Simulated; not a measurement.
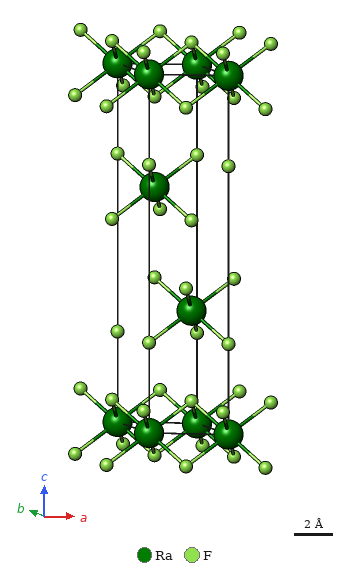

Starting structure of crystalline RaF2 (built on the CdCl2 type) (coarse preliminary run). A ball-and-stick model of the conventional cell (3 times the calculation's cell), seen slightly off an axis. Lengths and directions refer to the drawn axes.

Theory: DFT PBE, scalar-relativistic, plane waves, PAW.

Input file:
```yaml
crystal:
  lattice:
    - [2.1103136713, 1.2183901662, 6.3802730219]
    - [-2.1103136713, 1.2183901662, 6.3802730219]
    - [0.0, -2.4367803324, 6.3802730219]
  atoms:
    - { symbol: Ra, position: [0.0, 0.0, 0.0] }
    - { symbol: F, position: [0.252, 0.252, 0.252] }
    - { symbol: F, position: [0.748, 0.748, 0.748] }
basis:
  ecutwfc: 600
  ecutrho_ratio: 5
kpoints:
  mp_grid: { grid: [6, 6, 6] }
hamiltonian:
  xc: pbe
scf:
  occupations: { method: gaussian, width: 0.05 }
output:
  forces: true
  stress: true
  eigenvalues: true
relax:
  f_tol: 0.04
  max_steps: 40
  cell: { stress_tol: 0.4, fix: [volume] }
```

Predict the outcome.

After 5 accepted moves (6 points after the start) the energy has fallen by 281 meV per atom. Largest force component: 1.6 eV/Å at the start, 0.0054 eV/Å at the end. The pressure goes from −4.25 to −0.46 GPa. The SCF was repeated once at an unchanged geometry on a basis and grid sized afresh for the cell, which shifted the energy by 0.1 meV per atom at most. The largest moves relative to the cell, 0.47 Å, are those of F2 and F3. F3 goes along −c. Ra stays in place. The drawn cell changes at constant volume: a = b 4.221 → 4.389 Å (+4.0 %), c 19.141 → 17.699 Å (−7.5 %). Among the contacts that change: Ra1–F2 2.892 → 2.713 Å. Among the angles between lasting bonds that change: Ra1–F3–Ra1 93.7° → 108.0°, F2–Ra1–F3 86.3° → 72.0°, F2–Ra1–F2 93.7° → 108.0°. The space group stays R-3m (No. 166). The run took roughly 2.1 core-minutes on a shared host.

History of the run:

| step | E − E(0), meV/atom | largest force component, eV/Å | pressure, GPa | note |
| --- | --- | --- | --- | --- |
| 0 | 0.00 | 1.5970 | -4.25 |  |
| 1 | -178.57 | 0.9393 | -2.46 |  |
| 2 | -261.56 | 0.3021 | -0.31 |  |
| 3 | -275.64 | 0.0381 | 0.39 |  |
| 4 | -279.84 | 0.0144 | 0.10 |  |
| 5 | -281.26 | 0.0054 | -0.46 |  |
| 6 | -281.32 | 0.0054 | -0.46 | same geometry, new basis |

Final geometry:

```
Ra F
1.0
     2.19456    1.26703    5.89980
    -2.19456    1.26703    5.89980
     0.00000   -2.53406    5.89980
Ra F
1 2
Cartesian
  0.0000 0.0000 0.0000
  0.0000 0.0000 4.9301
  0.0000 0.0000 12.7693
```

After the run, drawn alike:

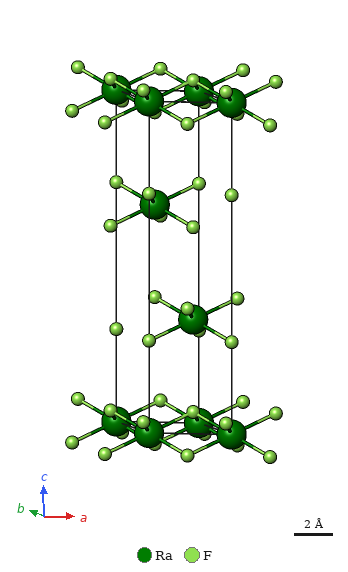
